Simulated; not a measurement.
## Two runs on CH$_{3}$AlBF$_{3}$

System: CH$_{3}$AlBF$_{3}$.
Method of the first run: RHF-MP2, frozen core/def2-SVPD.

Text and figures count atoms from 1; the logs count them from 0 in places.

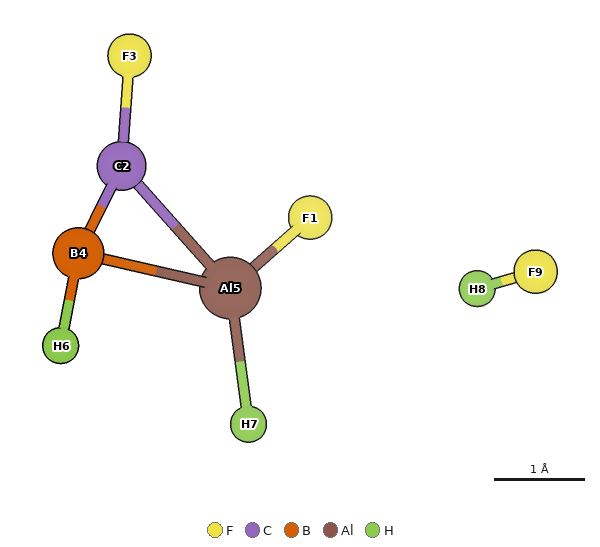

Fig. 1: The structure as given in the input (ball-and-stick view, seen at a tilt; atoms are numbered from 1 in the order of the input). Sticks mark near contacts.

### The input, the first run
```yaml
crystal:
  periodic: [false, false, false]
  atoms:
    - { symbol: F, position_ang: [-2.172964, -0.215752, -7.4e-05] }
    - { symbol: C, position_ang: [0.835744, -0.173643, 2.8e-05] }
    - { symbol: F, position_ang: [0.705934, -1.496469, 1.8e-05] }
    - { symbol: B, position_ang: [1.527333, 0.999649, -7.1e-05] }
    - { symbol: Al, position_ang: [-0.896048, 0.886214, 9.9e-05] }
    - { symbol: H, position_ang: [1.812334, 2.145125, -7.5e-05] }
    - { symbol: H, position_ang: [-1.183734, 2.422927, 0.000319] }
    - { symbol: H, position_ang: [-3.12, 0.78, 1.7] }
    - { symbol: F, position_ang: [-3.12, 0.78, 2.623214] }
basis:
  gaussian: { orbitals: def2-SVPD }
hamiltonian:
  xc: hf
output:
  forces: true
correlation:
  method: mp2
```

Launched with:
```bash
dft run input.yaml --threads 1 --pin off --max-ram 2560MiB --backend cpu --events-out ev --progress --plain --runs-dir out
```

Hardware: 1 thread of Arm Neoverse V2, 112 GiB of memory available, shared host.

### Output (the first run)
```
Engine: dft, aarch64-unknown-linux-gnu
Functional definition: HF
  exchange = exact_x
  correlation = 0
1513 factors; integrals over basis functions are off by at most 1.2e-3 eV
mean field evaluation 1: about -16436.3424 eV, gradient 4.2e1 eV
mean field evaluation 2: about -16436.4095 eV, gradient 4.2e1 eV
mean field evaluation 4: about -16440.1696 eV, gradient 3.6e0 eV
mean field evaluation 8: about -16440.2267 eV, gradient 3.8e-1 eV
mean field -16440.22779759 eV, -604.1672279747 hartree, gradient 2.3e-6 eV, S^2 0.000000; 0 other end points of the search recorded, 0 dependent functions left out
10 core orbitals not correlated: weight in the atoms' cores, before any rotation towards them, 1.000 or more for the frozen orbitals, at most 0.000 for the correlated occupied ones
reference -16440.22779759 eV, -604.1672279747 hartree; 17, 17 occupied and 130, 130 virtual orbitals, 1513 factors
second order -24.18418087 eV of doubles, -0.00000000 eV of singles
the calculation of the forces begins
mean field evaluation 16: about -16440.1424 eV, gradient 5.6e-1 eV
Total energy: -16464.41197846 eV, -605.0559802290 hartree
Atom 0 at    -2.172964    -0.215752    -0.000074 Å, force    -0.309359     0.110468     0.159763 eV/Å
Atom 1 at     0.835744    -0.173643     0.000028 Å, force    -0.100498    -0.021688    -0.016044 eV/Å
Atom 2 at     0.705934    -1.496469     0.000018 Å, force     0.005613     0.013636     0.002795 eV/Å
Atom 3 at     1.527333     0.999649    -0.000071 Å, force     0.029587     0.028017    -0.004768 eV/Å
Atom 4 at    -0.896048     0.886214     0.000099 Å, force     0.573714     0.069019    -0.074241 eV/Å
Atom 5 at     1.812334     2.145125    -0.000075 Å, force    -0.005005     0.002134     0.002394 eV/Å
Atom 6 at    -1.183734     2.422927     0.000319 Å, force    -0.092739    -0.034019     0.008652 eV/Å
Atom 7 at    -3.120000     0.780000     1.700000 Å, force    -0.222642    -0.322767    -0.210489 eV/Å
Atom 8 at    -3.120000     0.780000     2.623214 Å, force     0.121329     0.155200     0.131937 eV/Å
Dipole moment:     0.328345     0.436140    -0.406844 e Å
```

For the second run the input was changed thus:
```diff
-    - { symbol: H, position_ang: [-3.12, 0.78, 1.7] }
-    - { symbol: F, position_ang: [-3.12, 0.78, 2.623214] }
+    - { symbol: H, position_ang: [-3.12, 0.0, 1.7] }
+    - { symbol: F, position_ang: [-3.12, 0.0, 2.623214] }
```

How does the second run compare with the first run?

With the same method and basis, the second run lies 2.9 kcal/mol lower.

### Output (the second run)
```
Engine: dft, aarch64-unknown-linux-gnu
Functional definition: HF
  exchange = exact_x
  correlation = 0
1513 factors; integrals over basis functions are off by at most 1.2e-3 eV
mean field evaluation 1: about -16436.6288 eV, gradient 4.1e1 eV
mean field evaluation 2: about -16436.6960 eV, gradient 4.1e1 eV
mean field evaluation 4: about -16440.3140 eV, gradient 3.6e0 eV
mean field evaluation 8: about -16440.3697 eV, gradient 3.8e-1 eV
mean field -16440.37074395 eV, -604.1724811567 hartree, gradient 2.4e-6 eV, S^2 0.000000; 0 other end points of the search recorded, 0 dependent functions left out
10 core orbitals not correlated: weight in the atoms' cores, before any rotation towards them, 1.000 or more for the frozen orbitals, at most 0.000 for the correlated occupied ones
reference -16440.37074395 eV, -604.1724811567 hartree; 17, 17 occupied and 130, 130 virtual orbitals, 1513 factors
second order -24.16866652 eV of doubles, -0.00000000 eV of singles
the calculation of the forces begins
mean field evaluation 16: about -16440.2855 eV, gradient 5.6e-1 eV
Total energy: -16464.53941048 eV, -605.0606632694 hartree
Atom 0 at    -2.172964    -0.215752    -0.000074 Å, force    -0.398560    -0.088804     0.159229 eV/Å
Atom 1 at     0.835744    -0.173643     0.000028 Å, force    -0.136073    -0.023354    -0.019908 eV/Å
Atom 2 at     0.705934    -1.496469     0.000018 Å, force     0.011144    -0.000270     0.004712 eV/Å
Atom 3 at     1.527333     0.999649    -0.000071 Å, force     0.042799     0.035735    -0.003811 eV/Å
Atom 4 at    -0.896048     0.886214     0.000099 Å, force     0.520107     0.237877    -0.002363 eV/Å
Atom 5 at     1.812334     2.145125    -0.000075 Å, force    -0.004874     0.000600     0.001417 eV/Å
Atom 6 at    -1.183734     2.422927     0.000319 Å, force    -0.060292    -0.041534    -0.009851 eV/Å
Atom 7 at    -3.120000     0.000000     1.700000 Å, force     0.013629    -0.271599    -0.436865 eV/Å
Atom 8 at    -3.120000     0.000000     2.623214 Å, force     0.012120     0.151350     0.307440 eV/Å
Dipole moment:     0.349935     0.461054    -0.437912 e Å
```

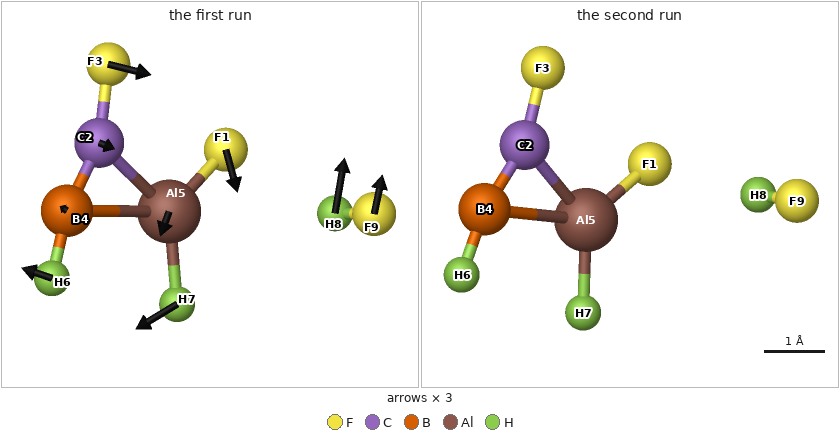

Fig. 2: The two input geometries at one scale (ball-and-stick view, seen at a tilt). The black arrows on the first give the shifts of the atoms after the best rigid fit, magnified 3 times. The largest move after the best rigid fit is that of H8, 0.32 Å. By element the largest moves are H 0.32 Å, F 0.25 Å, Al 0.15 Å, C 0.10 Å, B 0.05 Å.

### The two runs side by side

```csv
quantity,the first run,the second run
outcome,converged,converged
total energy (hartree),−605.055980,−605.060663
largest force (eV/Å),0.583,0.572
wall time (shared host),15 s,13 s
```
